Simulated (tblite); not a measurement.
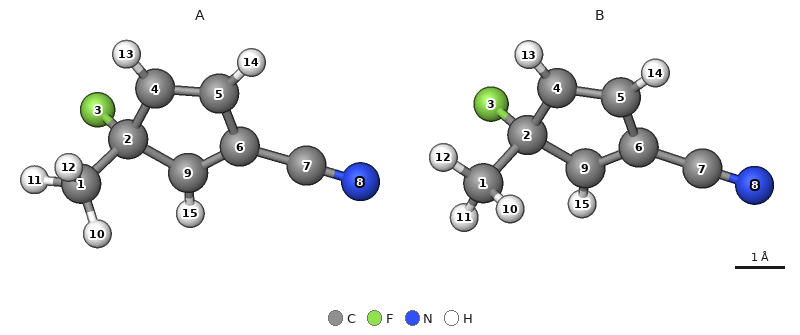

Two geometries of C7H6FN, drawn at one scale. One is the start of a relaxation, the other its converged end. Style: ball-and-stick. Shown at a tilt.

Method: GFN2-xTB geometry optimisation, gas phase in tblite 0.8.0. 

Which one is relaxed?

Structure B is the relaxed one. The largest moves after the best rigid fit, 1.00 Å, are those of H10 and H11. By element the largest moves are H 1.00 Å, C 0.19 Å, F 0.19 Å, N 0.15 Å. Among the contacts that change: C6–C7 1.455 → 1.407 Å, C1–H11 1.135 → 1.087 Å, C6–C9 1.310 → 1.345 Å, C7–N8 1.177 → 1.146 Å. Bond angles that change, for instance: C6–C9–H15 122.6° → 128.0°, H11–C1–H12 104.9° → 109.0°, H10–C1–H12 113.3° → 109.6°. Groups turn about C1–C2 by about 60°. Over 103 geometry steps the energy falls by 37.3 kJ/mol. Cost: 0.99 s on 1 thread of Arm Neoverse N1 (shared host).
